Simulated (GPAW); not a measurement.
**Run report: CH3B, property calculation**

CH3B, multiplicity 3, SMILES B[CH], computed with PBE/real-space grid, UKS, scalar-relativistic datasets (GPAW 26.7.0).

The geometry comes from this level: GFN2-xTB.

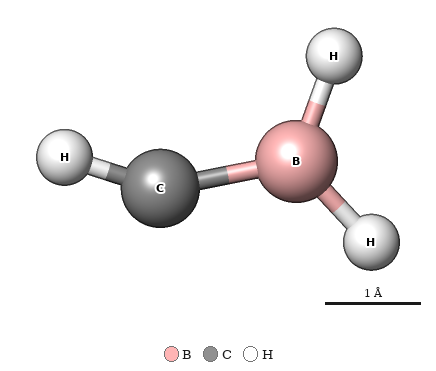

**Figure 1.** The structure as given in the input (ball-and-stick view, seen on its broad side). Bond lengths as drawn: B–C 1.46 Å, B–H 1.17 to 1.18 Å and C–H 1.07 Å.

### Results in brief

- outcome: converged
- energy relative to the program's reference atoms: −21.8725 eV
- largest force: 0.727 eV/Å
- dipole moment: 1.00 D
- hardware: 1 thread of AMD EPYC (Zen 3), 189 GiB of memory available, shared host
- wall time: 2.4 min
- peak memory: 0.82 GiB

### Input (calc.py)
```python
import numpy as np
from ase.io import read
from ase.units import Debye
from gpaw import GPAW

mol = read("gs.sdf")
mol.center(vacuum=4.5)
mol.set_initial_magnetic_moments([1.0, 1.0, 0.0, 0.0, 0.0])

calc = GPAW(mode="fd",
            h=0.18,
            xc="PBE",
            occupations={"name": "fermi-dirac", "width": 0.0, "fixmagmom": True},
            maxiter=150,
            symmetry="off",
            txt="-")
mol.calc = calc

energy = mol.get_potential_energy()
print(f"Energy: {energy:.5f} eV")
forces = mol.get_forces()
print("Forces (eV/Ang)")
for symbol, f in zip(mol.symbols, forces):
    print(f'{symbol:2} {f[0]:9.4f} {f[1]:9.4f} {f[2]:9.4f}')
dipole = mol.get_dipole_moment() / Debye
print(f"Dipole: {np.linalg.norm(dipole):.3f} D")
print("Moments:", mol.get_magnetic_moments().round(3))
```

### File gs.sdf
```

     RDKit          3D

  5  4  0  0  0  0  0  0  0  0999 V2000
   -0.3524   -0.4014   -0.0714 B   0  0  0  0  0  0  0  0  0  0  0  0
    0.5075    0.7795   -0.1420 C   0  0  0  0  0  2  0  0  0  0  0  0
   -0.3085   -1.1182    0.8668 H   0  0  0  0  0  0  0  0  0  0  0  0
   -1.1046   -0.6727   -0.9314 H   0  0  0  0  0  0  0  0  0  0  0  0
    1.2581    1.4128    0.2779 H   0  0  0  0  0  0  0  0  0  0  0  0
  2  1  1  0
  3  1  1  0
  4  1  1  0
  5  2  1  0
M  RAD  1   2   3
M  END
$$$$
```

Launch command:
```bash
python3 calc.py
```

### The program's output
```
__  _  _
 | _ |_)|_||  |
 |__||  | ||/\| - 26.7.0

units:  Angstrom and eV
cores:  1
OpenMP: False

Versions:
  Python: 3.12.14
  ASE:    3.29.0
  Numpy:  2.5.5
  Scipy:  1.18.1
  Libxc:  7.0.0

Input parameters:
  mode=FD(),
  h=0.18,
  maxiter=150,
  occupations=Occupations(name='fermi-dirac', width=0.0, fixmagmom=True),
  symmetry=Symmetry(point_group=False, time_reversal=False),
  xc=XC(name='PBE')

Diagonalizing LCAO Hamiltonian
Converting LCAO to fd mode
        .---------------------------.
       /|                           |
      / |                           |
     /  |                           |
    /   |                           |
   /    |                           |
  /     |                           |
 *      |                           |
 |      |                           |
 |      |             H             |
 |      |        H  C               |
 |      |                           |
 |      |      H                    |
 |      .---------------------------.
 |     /                           /
 |    /                           /
 |   /                           /
 |  /                           /
 | /                           /
 |/                           /
 *---------------------------*

Atoms  # Å, Bohr magnetons
|   | symbol |        x |        y |        z |    initial magnetic moments |
|---|--------|----------|----------|----------|-----------------------------|
| 0 |      B | 5.252200 | 5.216800 | 5.360000 | ( 0.0000,  0.0000,  1.0000) |
| 1 |      C | 6.112100 | 6.397700 | 5.289400 | ( 0.0000,  0.0000,  1.0000) |
| 2 |      H | 5.296100 | 4.500000 | 6.298200 | ( 0.0000,  0.0000,  0.0000) |
| 3 |      H | 4.500000 | 4.945500 | 4.500000 | ( 0.0000,  0.0000,  0.0000) |
| 4 |      H | 6.862700 | 7.031000 | 5.709300 | ( 0.0000,  0.0000,  0.0000) |

Unit cell  # Å
| periodic |         x |         y |         z |   lengths |    angles |
|----------|-----------|-----------|-----------|-----------|-----------|
|       no | 11.362700 |  0.000000 |  0.000000 | 11.362700 | 90.000000 |
|       no |  0.000000 | 11.531000 |  0.000000 | 11.531000 | 90.000000 |
|       no |  0.000000 |  0.000000 | 10.798200 | 10.798200 | 90.000000 |

Number of symmetries: 1
Symmetry operations  # r_c * U_cc + t_c -> r_c
|   | kind |            matrix            |
|---|------|------------------------------|
| 0 |  E   |  1, 0, 0,  0, 1, 0,  0, 0, 1 |

BZ-sampling:
  Number of BZ points: 1
  Number of IBZ points: 1

  Monkhorst-Pack size: [1, 1, 1]
  Monkhorst-Pack shift: [0, 0, 0]

K-points  # in reciprocal-cell coordinates
|   |                                coordinates |     weight |
|---|--------------------------------------------|------------|
| 0 | (  0.00000000,   0.00000000,   0.00000000) | 1.00000000 |

Uniform wave function grid shape: (np.int64(63), np.int64(63), np.int64(59))
Spin-components: 2 (collinear spins)
Bands:           11
Projectors:      19
Spin-degeneracy: 1
Datatype:        float64

  Storage: CPU
  Wave functions: 41_214_096 bytes (41_214_096 per core)

Parallelization:
  kpt:    1
  domain: 1
  band:   1

Density:
  Valence electrons: 10.0
  Components: 2
  Grid points: [64 64 60]
  Charge: 0.0  # |e|

Potential:
  Grid points: [64 64 60]

species:
  B:
    name:    Boron
    Z:       5.0
    valence: 3
    core:    2
    charge:  0.0  # [|e|]
    file:    B.PBE.gz
    compensation charges:
      type: gauss
      rc: 0.20  # [Å]
      lmax: 2
    cutoffs:
      filter: 1.14  # [Å]
      core: 1.38  # [Å]
    projectors
    | kind |    occ | energy [eV] | rcut [Å] |
    |------|--------|-------------|----------|
    |   2s |  2.000 |      -9.443 |    0.635 |
    |   2p |  1.000 |      -3.606 |    0.635 |
    |    s |        |      17.768 |    0.635 |
    |    p |        |      23.605 |    0.635 |
    |    d |        |       0.000 |    0.635 |

    Using partial waves for B as LCAO basis

  C:
    name:    Carbon
    Z:       6.0
    valence: 4
    core:    2
    charge:  0.0  # [|e|]
    file:    C.PBE.gz
    compensation charges:
      type: gauss
      rc: 0.20  # [Å]
      lmax: 2
    cutoffs:
      filter: 1.14  # [Å]
      core: 1.14  # [Å]
    projectors
    | kind |    occ | energy [eV] | rcut [Å] |
    |------|--------|-------------|----------|
    |   2s |  2.000 |     -13.751 |    0.635 |
    |   2p |  2.000 |      -5.284 |    0.635 |
    |    s |        |      13.461 |    0.635 |
    |    p |        |      21.927 |    0.635 |
    |    d |        |       0.000 |    0.635 |

    Using partial waves for C as LCAO basis

  H:
    name:    Hydrogen
    Z:       1.0
    valence: 1
    core:    0
    charge:  0.0  # [|e|]
    file:    H.PBE.gz
    compensation charges:
      type: gauss
      rc: 0.15  # [Å]
      lmax: 2
    cutoffs:
      filter: 0.85  # [Å]
      core: 0.53  # [Å]
    projectors
    | kind |    occ | energy [eV] | rcut [Å] |
    |------|--------|-------------|----------|
    |   1s |  1.000 |      -6.494 |    0.476 |
    |    s |        |      20.717 |    0.476 |
    |    p |        |       0.000 |    0.476 |

    Using partial waves for H as LCAO basis

Reference energy: -1734.588169  # eV

eigensolver:
  PPCG
  Converge bands: occupied
  niter=2

density mixing:
  MSR1-Mixer
  Pratt-step length: 0.05
  Maximum mixing coefficient: 0.75
  Old densities: 10
  SVD Regularization: 0.005
  Good broyden scale: 1.0
  Trust region scale: 1.0
  Backstep threshold: 4.0
  History deletion threshold: 6.0
  Fourier metric: weight=20.0, sigma=0.015

occupation numbers:
  Fixed magnetic moment: 2.000
  # Zero width

FastPoissonSolver using
    Stencil: 6*3+1=19 point O(h^6) finite-difference Laplacian
    FFT axes: []
    FST axes: [np.int64(2), np.int64(0), np.int64(1)]

xc functional:
  name: PBE with 2 nearest neighbor stencil
interpolation: tri-quintic # 5. degree polynomial

Initialization done in: 9.604 s

convergence criteria:
- Maximum [total energy] change in last 3 cyles: 0.0005 eV / valence electron
- Maximum integral of absolute [dens]ity change: 0.0001 electrons / valence electron
- Maximum integral of absolute [eigenst]ate change: 4e-08 eV^2 / valence electron
maximum number of iterations: 150

SCF iterations
|iter     |     time |      energy | eigst |  dens |  magmom |
|---------|----------|-------------|-------|-------|---------|
|iter:   1| 00:00:14 |  -23.741440 | +1.32 |       |  +1.9842|
|iter:   2| 00:00:22 |  -23.509919 | +0.10 | -0.39 |  +1.9850|
|iter:   3| 00:00:31 |  -21.844666 | +0.49 | -0.41 |  +1.9961|
|iter:   4| 00:00:40 |  -21.850952 | -0.11 | -1.02 |  +1.9981|
|iter:   5| 00:00:48 |  -21.866376 | -1.06 | -1.33 |  +1.9994|
|iter:   6| 00:00:55 |  -21.871021 | -1.62 | -1.72 |  +1.9998|
|iter:   7| 00:01:02 |  -21.872333 | -2.26 | -2.05 |  +2.0000|
|iter:   8| 00:01:10 |  -21.872462c| -2.80 | -2.66 |  +2.0000|
|iter:   9| 00:01:19 |  -21.872483c| -3.50 | -2.99 |  +2.0000|
|iter:  10| 00:01:27 |  -21.872488c| -4.04 | -3.52 |  +2.0000|
|iter:  11| 00:01:37 |  -21.872489c| -4.71 | -3.88 |  +2.0000|
|iter:  12| 00:01:47 |  -21.872490c| -5.32 | -4.30c|  +2.0000|
|iter:  13| 00:01:58 |  -21.872490c| -5.88 | -4.68c|  +2.0000|
|iter:  14| 00:02:06 |  -21.872490c| -6.64 | -5.05c|  +2.0000|
|iter:  15| 00:02:13 |  -21.872490c| -7.22 | -5.54c|  +2.0000|
|iter:  16| 00:02:20 |  -21.872490c| -7.49c| -5.71c|  +2.0000|

Converged in 16 steps
SCF loop duration: 131.161 s (8.198 s/step)
Energy contributions relative to reference atoms: (reference = -1734.588169)

Energy contributions:
  Kinetic:          25.025669
  Coulomb:         -25.285063
  Zero:              0.088699
  External:          0.000000
  Xc:              -21.701794
  Entropy:           0.000000
  Spinorbit:         0.000000
  ----------------------------
  Free energy:     -21.872490
  Extrapolated:    -21.872490

dipole moment: (0.146050, 0.122546, 0.082509)  # |e|*Ang

Total magnetic moment: (0.000000, 0.000000, 2.000000)

Local magnetic moments
|        x |        y |         z |
|----------|----------|-----------|
| 0.000000 | 0.000000 |  0.041038 |  # B    0
| 0.000000 | 0.000000 |  0.522287 |  # C    1
| 0.000000 | 0.000000 |  0.026875 |  # H    2
| 0.000000 | 0.000000 |  0.016084 |  # H    3
| 0.000000 | 0.000000 | -0.006155 |  # H    4

Fermi levels: -2.279, -5.237
Eigenvalues  # (at kpt = [0.000, 0.000, 0.000])
| band index |      eig [eV] | occ [0-1] |      eig [eV] | occ [0-1] |
|------------|---------------|-----------|---------------|-----------|
|          0 |       -17.243 |     1.000 |       -15.623 |     1.000 |
|          1 |       -12.680 |     1.000 |       -12.185 |     1.000 |
|          2 |        -9.807 |     1.000 |        -9.308 |     1.000 |
|          3 |        -8.992 |     1.000 |        -8.499 |     1.000 |
|          4 |        -7.146 |     1.000 |        -4.970 |     0.000 |
|          5 |        -5.504 |     1.000 |        -3.046 |     0.000 |
|          6 |        -1.511 |     0.000 |        -0.307 |     0.000 |
|          7 |        -0.111 |     0.000 |         0.284 |     0.000 |
|          8 |         0.527 |     0.000 |         0.721 |     0.000 |
|          9 |         0.828 |     0.000 |         1.144 |     0.000 |
|         10 |         1.520 |     0.000 |         1.680 |     0.000 |

Gap: 1.535 eV
Transition (v -> c):
  (s=1, k=0, n=5, [0.00, 0.00, 0.00]) -> (s=0, k=0, n=6, [0.00, 0.00, 0.00])
No difference between direct/indirect transitions
vacuum-level: 0.000  # V
Energy: -21.87249 eV

Forces  # eV/Ang
|        x |        y |        z |
|----------|----------|----------|
| -0.17413 | -0.30103 |  0.11470 |  # B    0
|  0.13086 |  0.49301 | -0.40393 |  # C    1
|  0.02659 | -0.40613 |  0.54026 |  # H    2
| -0.45677 | -0.14696 | -0.54652 |  # H    3
|  0.48876 |  0.37671 |  0.31240 |  # H    4

Force computation time: 0.153  # s
Forces (eV/Ang)
B    -0.1741   -0.3010    0.1147
C     0.1309    0.4930   -0.4039
H     0.0266   -0.4061    0.5403
H    -0.4568   -0.1470   -0.5465
H     0.4888    0.3767    0.3124
Dipole: 0.998 D
Moments: [ 0.041  0.522  0.027  0.016 -0.006]
```
